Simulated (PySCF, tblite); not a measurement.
# C4H6BrOSi radical: geometry, infrared bands and EPR parameters

Wanted: the infrared bands and EPR parameters of C4H6BrOSi radical (`[H]/[C]=C1\[SiH2]OC[C@H]1Br`), by calculation.

Computed with tblite 0.8.0 and PySCF 2.14.0, with density-fitted response routines of our own, on a single molecule in the gas phase. Atoms count from 0, in the outputs and in this text.

### Step 1. The starting structure

13 atoms, charge 0, multiplicity 2; geometry from: force field or distance geometry start.

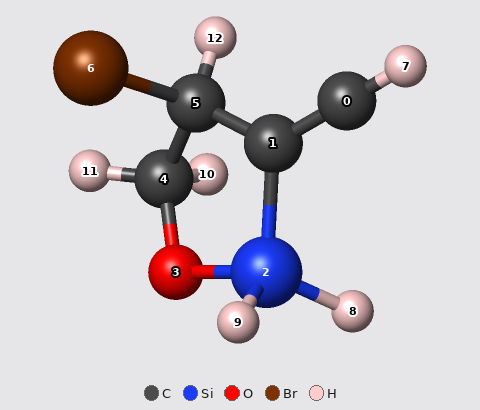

As it starts; carbon dark grey, silicon blue, oxygen red, bromine brown, hydrogen pink, atoms numbered; sticks join atoms by distance.

### Step 2. Optimising the geometry with GFN2-xTB

The job: settings as JSON, then the geometry in Å.

```
{"job": {"kind": "relax", "xc": "GFN2-xTB", "basis": "xTB"}, "charge": 0, "multiplicity": 2}
C      1.690900    -1.366600     0.504900
C      0.695600    -0.517000     0.382000
Si    -1.057900    -1.013600     0.580100
O     -1.727300     0.369300    -0.150900
C     -0.704400     1.072600    -0.864700
C      0.680100     0.839200    -0.239700
Br     1.021600     2.166000     1.166000
H      2.499400    -2.045400     0.612800
H     -1.387400    -2.210600    -0.233100
H     -1.494700    -1.113300     1.996800
H     -0.717000     0.698100    -1.906600
H     -0.982400     2.131200    -0.905200
H      1.479100     0.990600    -0.960000
```

The run is started by

```console
$ OMP_NUM_THREADS=1 python probes_run.py task.json out
```

This one command runs all jobs of the session in turn.

Log:

```text
step      E/eV     max force
  0    -582.69394    3.376
  1    -582.84920    3.376
  2    -582.93581    0.908
  3    -582.95242    0.520
  4    -582.98360    0.585
  5    -582.99749    0.578
  6    -583.01650    0.439
  7    -583.03395    0.527
  8    -583.05746    0.505
  9    -583.07974    0.389
 10    -583.09712    0.328
 11    -583.10967    0.239
 12    -583.11871    0.223
 13    -583.12509    0.360
 14    -583.13073    0.244
 15    -583.13524    0.220
 16    -583.13973    0.215
 17    -583.14451    0.225
 18    -583.15108    0.259
 19    -583.15708    0.285
 20    -583.16197    0.258
 21    -583.16615    0.151
 22    -583.16870    0.145
 23    -583.17053    0.220
 24    -583.17269    0.157
 25    -583.17457    0.132
 26    -583.17598    0.101
 27    -583.17690    0.111
 28    -583.17766    0.140
 29    -583.17830    0.090
 30    -583.17867    0.042
 31    -583.17889    0.050
 32    -583.17919    0.075
 33    -583.17964    0.103
 34    -583.18013    0.092
 35    -583.18048    0.052
 36    -583.18073    0.042
 37    -583.18099    0.058
 38    -583.18138    0.080
 39    -583.18193    0.084
 40    -583.18258    0.088
 41    -583.18322    0.063
 42    -583.18382    0.059
 43    -583.18443    0.068
 44    -583.18502    0.085
 45    -583.18559    0.088
 46    -583.18615    0.076
 47    -583.18670    0.083
 48    -583.18722    0.085
 49    -583.18776    0.097
 50    -583.18833    0.075
 51    -583.18884    0.086
 52    -583.18921    0.065
 53    -583.18946    0.042
 54    -583.18967    0.042
 55    -583.18991    0.053
 56    -583.19013    0.053
 57    -583.19029    0.029
 58    -583.19042    0.029
 59    -583.19056    0.042
 60    -583.19077    0.064
 61    -583.19100    0.052
 62    -583.19117    0.044
 63    -583.19126    0.036
 64    -583.19133    0.028
 65    -583.19140    0.029
 66    -583.19150    0.025
 67    -583.19160    0.036
 68    -583.19171    0.041
 69    -583.19183    0.041
 70    -583.19197    0.038
 71    -583.19215    0.037
 72    -583.19234    0.037
 73    -583.19251    0.028
 74    -583.19261    0.026
 75    -583.19266    0.021
 76    -583.19268    0.010
```

Along the way: (not every step is listed)

```csv
step,energy from step 0 (eV),largest force (eV/Å)
0,0.0000,3.3762
1,-0.1553,3.3761
2,-0.2419,0.9083
3,-0.2585,0.5199
4,-0.2897,0.5848
5,-0.3035,0.5780
6,-0.3226,0.4394
7,-0.3400,0.5274
8,-0.3635,0.5055
14,-0.4368,0.2439
20,-0.4680,0.2581
26,-0.4820,0.1014
32,-0.4852,0.0753
38,-0.4874,0.0798
44,-0.4911,0.0847
50,-0.4944,0.0749
56,-0.4962,0.0530
62,-0.4972,0.0443
68,-0.4978,0.0414
71,-0.4982,0.0368
72,-0.4984,0.0366
73,-0.4986,0.0285
74,-0.4987,0.0260
75,-0.4987,0.0207
76,-0.4987,0.0102
```

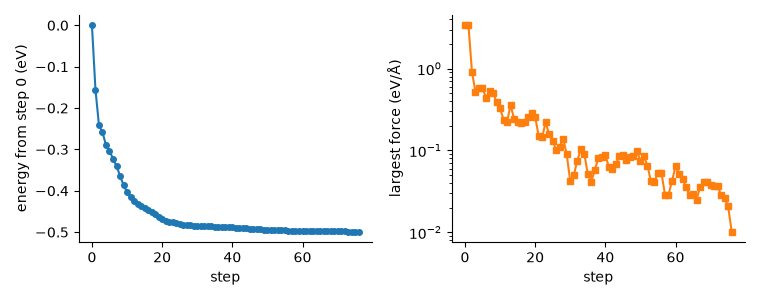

Energy and largest force along the relaxation.

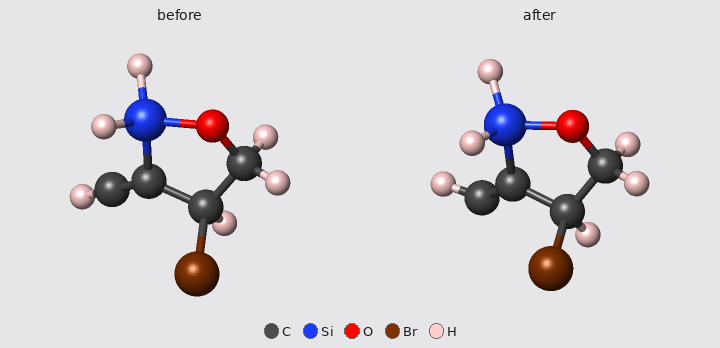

Before and after, at one scale.

Distances of close pairs at the start and the end, largest changes first:

| bond | before (Å) | after (Å) | change (Å) |
| --- | --- | --- | --- |
| C1–Si2 | 1.833 | 1.946 | +0.112 |
| Si2–O3 | 1.701 | 1.632 | -0.069 |
| Si2–H9 | 1.486 | 1.454 | -0.032 |
| C0–C1 | 1.314 | 1.282 | -0.032 |
| Si2–H8 | 1.484 | 1.454 | -0.030 |
| O3–C4 | 1.432 | 1.402 | -0.030 |
| C4–C5 | 1.537 | 1.521 | -0.016 |
| C5–Br6 | 1.963 | 1.978 | +0.016 |

The final coordinates are the input of the step that follows.

### Step 3. Vibrational analysis with GFN2-xTB

The job: settings as JSON, then the geometry in Å.

```
{"job": {"kind": "ir", "xc": "GFN2-xTB", "basis": "xTB"}, "charge": 0, "multiplicity": 2}
C      1.875591    -1.251652     0.265597
C      0.796663    -0.560295     0.219131
Si    -1.052312    -1.002971     0.632555
O     -1.628757     0.215709    -0.287476
C     -0.673003     1.028810    -0.912806
C      0.676530     0.863627    -0.230269
Br     0.731542     2.027699     1.368536
H      2.154050    -2.239369     0.547307
H     -1.406060    -2.288463     0.052875
H     -1.375137    -0.772807     2.031169
H     -0.579401     0.721034    -1.962853
H     -1.027918     2.063245    -0.884321
H      1.503822     1.195920    -0.857171
```

Log:

```text
mode    cm-1     km/mol
  1      59.2      2.04
  2     119.2      7.63
  3     135.4      2.33
  4     268.5      1.84
  5     307.2      3.81
  6     343.3      0.49
  7     417.7     12.55
  8     459.2     22.52
  9     550.1     24.00
 10     565.3     28.69
 11     582.8     64.80
 12     636.4    122.64
 13     699.9     39.04
 14     717.9     83.80
 15     720.9     71.68
 16     768.1     89.83
 17     811.4    218.24
 18     951.5     22.39
 19     983.7      6.77
 20    1062.6     13.18
 21    1104.9    106.16
 22    1170.1     20.83
 23    1194.8     32.62
 24    1210.0      0.45
 25    1313.4      6.06
 26    1476.7      7.96
 27    1739.6      9.74
 28    2344.0    434.09
 29    2357.3     94.65
 30    2899.5     35.58
 31    2957.6     20.70
 32    2978.2     13.12
 33    3202.5     21.05
```

Which atoms move in the most intense modes:

| cm⁻¹ | km/mol | atoms |
| --- | --- | --- |
| 636 | 122.6 | H9 32 %, H8 31 %, C5 13 % |
| 718 | 83.8 | H7 66 %, C0 16 % |
| 721 | 71.7 | H7 63 %, C5 15 %, C0 12 % |
| 768 | 89.8 | H9 43 %, H8 36 %, O3 11 % |
| 811 | 218.2 | O3 40 %, Si2 33 % |
| 1105 | 106.2 | C4 44 %, O3 35 %, C5 12 % |
| 2344 | 434.1 | H8 55 %, H9 41 % |
| 2357 | 94.7 | H9 56 %, H8 42 % |

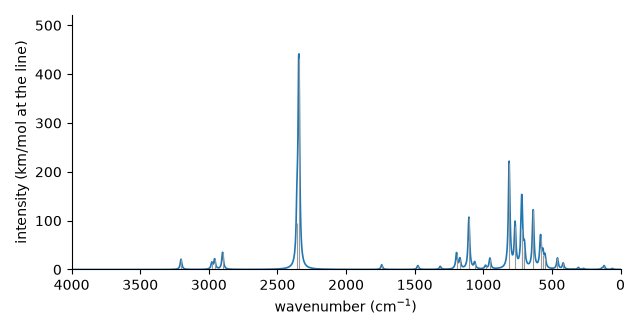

The infrared spectrum from these modes, unscaled. Lines are broadened to a width of 14 cm⁻¹ (Lorentzian).

### Step 4. g tensor and hyperfine couplings: B3LYP/def2-TZVP-core+pcH-1

The job, as its differences from that of step 3:

```diff
@@ -1,2 +1,2 @@
-{"job": {"kind": "ir", "xc": "GFN2-xTB", "basis": "xTB"}, "charge": 0, "multiplicity": 2}
+{"job": {"kind": "epr", "basis": "pcH-1"}, "charge": 0, "multiplicity": 2}
 C      1.875591    -1.251652     0.265597
```

Method: UKS B3LYP, def2-TZVP-core on Br, pcH-1 on C H O Si, non-relativistic, mean-field spin-orbit, GIAO.

Log:

```text
UKS, coarse grid
  cycle   1  E = -3094.76390535  |g| = 1.65e+00
  cycle   2  E = -3094.57741312  |g| = 1.04e+00
  cycle   3  E = -3094.73361814  |g| = 7.28e-01
  cycle   4  E = -3094.90055305  |g| = 9.64e-02
  cycle   5  E = -3094.90176755  |g| = 4.48e-02
  cycle   6  E = -3094.90250570  |g| = 1.70e-02
  cycle   7  E = -3094.90264558  |g| = 5.32e-03
  cycle   8  E = -3094.90266611  |g| = 2.05e-03
  cycle   9  E = -3094.90267376  |g| = 1.14e-03
  cycle  10  E = -3094.90267479  |g| = 6.60e-04
UKS, final grid
  cycle   1  E = -3094.90271276  |g| = 7.35e-04
  cycle   2  E = -3094.90271264  |g| = 1.10e-03
  cycle   3  E = -3094.90271321  |g| = 1.68e-04
  cycle   4  E = -3094.90271326  |g| = 1.59e-04
  cycle   5  E = -3094.90271331  |g| = 6.32e-05
  cycle   6  E = -3094.90271331  |g| = 3.36e-05
  cycle   7  E = -3094.90271331  |g| = 7.65e-06
E = -3094.90271331 Eh   <S^2> = 0.7587 (exact 0.7500)
g shifts (ppm)      1          2          3
  rmc          -157       -157       -157
  gc             15        -30         14
  oz_so        -333       1013       1348
  total        -475        826       1205
hyperfine (MHz)  atom isotope    a_iso     a_fc   dipolar eigenvalues
    0   13C     272.72     272.85    -76.94    -56.49    133.44
    1   13C     -34.01     -33.99    -19.50     -0.65     20.15
    2  29Si     -97.82     -98.00    -30.04     14.56     15.48
    3   17O      -0.87      -0.86     -6.90      3.37      3.54
    4   13C      -2.53      -2.54     -0.78      0.02      0.76
    5   13C      72.44      72.36     -6.42     -5.76     12.18
    6  79Br      -9.99      -9.04    -16.38      7.38      9.00
    7    1H      52.24      52.23    -30.20     -7.03     37.24
    8    1H      -1.24      -1.24     -2.49     -1.15      3.64
    9    1H       6.47       6.47     -2.19     -0.97      3.16
   10    1H       0.23       0.23     -1.39     -0.81      2.21
   11    1H       4.09       4.09     -1.19     -0.58      1.77
   12    1H      -4.45      -4.47     -5.95     -1.61      7.56
```

It took 3.8 min on 1 thread of Arm Neoverse V1, shared host; peak memory 1.3 GiB.

Principal g values 2.00184, 2.00314, 2.00352; g(iso) = 2.00284, against 2.00232 for a free electron.

Hyperfine couplings, nucleus by nucleus at this fixed geometry (no averaging over rotations):

```
nuclei  isotope  a(iso) (MHz)  a(iso) (G, at g = 2.0023)  largest dipolar term (MHz)
    C0      13C         272.7                       97.3                       133.4
   Si2     29Si         -97.8                      -34.9                       -30.0
    C5      13C          72.4                       25.8                        12.2
    H7       1H          52.2                       18.6                        37.2
    C1      13C         -34.0                      -12.1                        20.1
   Br6     79Br         -10.0                       -3.6                       -16.4
    H9       1H           6.5                        2.3                         3.2
   H12       1H          -4.4                       -1.6                         7.6
   H11       1H           4.1                        1.5                         1.8
    C4      13C          -2.5                       -0.9                        -0.8
    H8       1H          -1.2                       -0.4                         3.6
    O3      17O          -0.9                       -0.3                        -6.9
   H10       1H           0.2                        0.1                         2.2
```

Mulliken spin populations:

C0 0.96; C1 -0.15; Si2 0.11; O3 0.01; C4 0.00; C5 0.05; Br6 -0.01; H7 0.01; H8 0.00; H9 0.00; H10 0.00; H11 0.00; H12 0.01

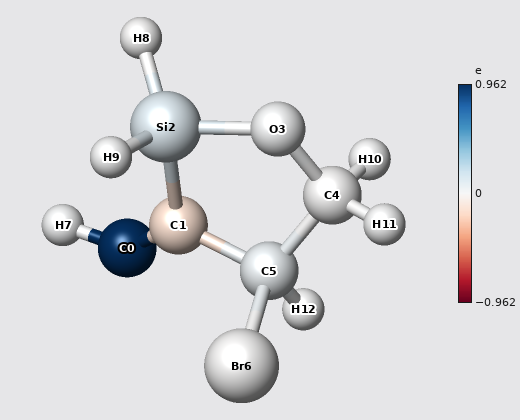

Mulliken spin populations, as colours on the atoms.

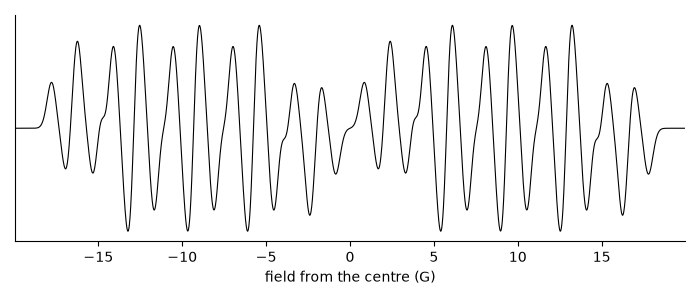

First-order isotropic spectrum (first derivative, main isotopes with spin only, couplings over 0.8 MHz, Gaussian width 0.3 G; couplings of the frozen geometry, rotation of groups not averaged beyond the rows shown).

Orbitals, density, ELF and potential are computed afterwards from the orbital file.

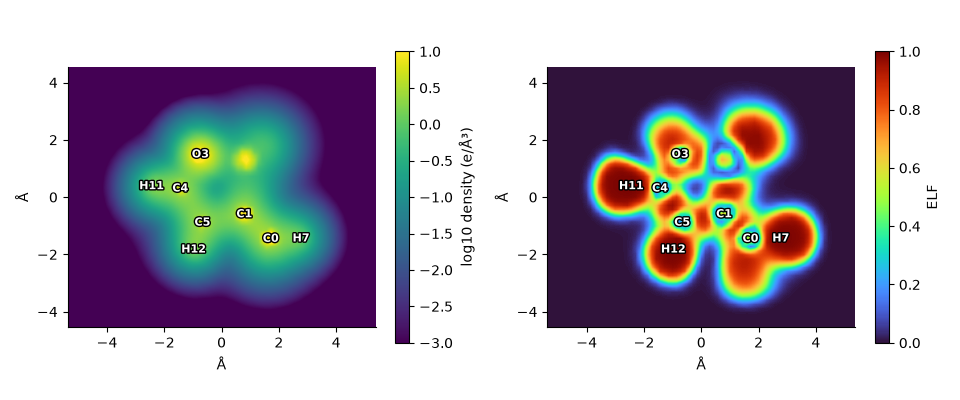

Density (left) and ELF (right) in a plane through or near 8 of the atoms.

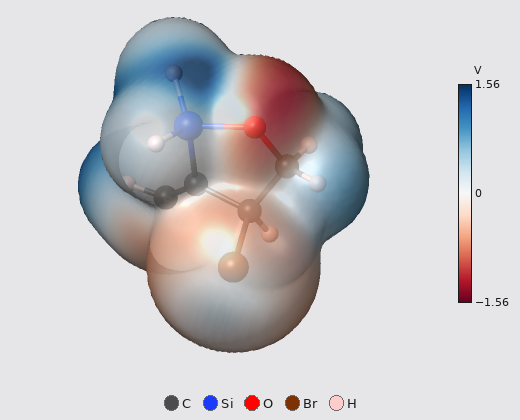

Electrostatic potential on the surface of density 0.002 e/bohr³; red is low, blue high. It runs from -1.12 V near O3 to 1.56 V near Si2.

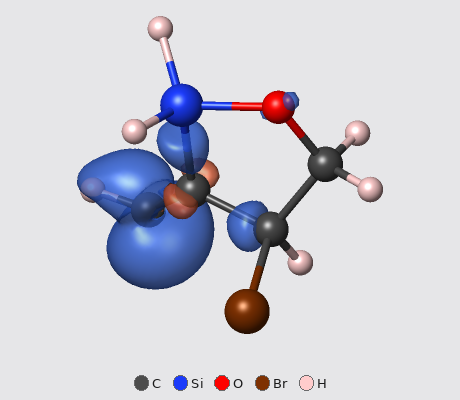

Spin density at ±0.05 e/Å³ (alpha excess blue, beta excess red).

### Step 5. What came out

```
                                                                  quantity                  value
                                 strongest single infrared mode (GFN2-xTB)  2344 cm⁻¹, 434 km/mol
                                              zero-point energy (GFN2-xTB)          53.0 kcal/mol
                                                            g(iso) (B3LYP)                2.00284
                                                                      ⟨S²⟩     0.759 (exact 0.75)
                                                            largest a(iso)   13C on C0, 272.7 MHz
potential on the surface of density 0.002 e/bohr³, 1st and 99th percentile     -1.12 V and 1.56 V
```

**Reading.** Relaxing lowered the energy by 0.499 eV in 76 steps; the close pair that moved most is C1–Si2, from 1.833 to 1.946 Å. No mode is imaginary among the 33: a minimum at this level. The strongest single mode, at 2344 cm⁻¹, moves mainly H8 and H9. GFN2-xTB is a fitted tight-binding method: band positions and strengths are rough. Its intensities can rank the bands wrongly. Most of the unpaired spin sits on C0 (0.96 e). The isotropic g lies 0.5 ppt above the free-electron value. The hyperfine terms hold no scalar relativity, which the heavier nuclei need.
